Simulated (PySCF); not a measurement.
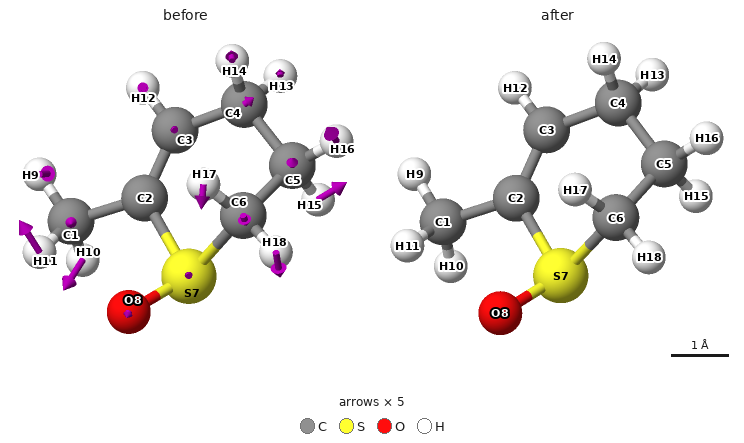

The structure of C₆H₁₀OS before (left) and after (right) a relaxation, at one scale. The purple arrows give the displacements, magnified 5 times.

A ball-and-stick model, seen at a tilt.

The start comes from GFN2-xTB. Its atoms were then displaced at random by about 0.01 Å.

Theory: PySCF 2.14.0, density-fitted response routines, PBE0-D3(BJ)/def2-SVP geometry optimisation, gas phase. 

What changed between the two?

The largest move after the best rigid fit is that of H10, 0.15 Å. By element the largest moves are H 0.15 Å, C 0.06 Å, O 0.03 Å, S 0.02 Å. Among the contacts that change: C3–C4 1.443 → 1.497 Å, C1–H9 1.059 → 1.099 Å, C6–S7 1.860 → 1.823 Å, S7–O8 1.470 → 1.505 Å. Bond angles that change, for instance: H9–C1–H10 112.3° → 108.7°, C5–C6–S7 106.4° → 109.8°, C5–C4–H13 106.7° → 110.0°. Over 7 geometry steps the energy falls by 5.03 kcal/mol.

Cost: the PBE0-D3(BJ)/def2-SVP geometry optimisation behind this (18 atoms in its input) took 75 s of wall time on one thread of AMD EPYC 9R14, with a peak memory of 0.7 GiB. The host was shared with other jobs, which can slow a run.
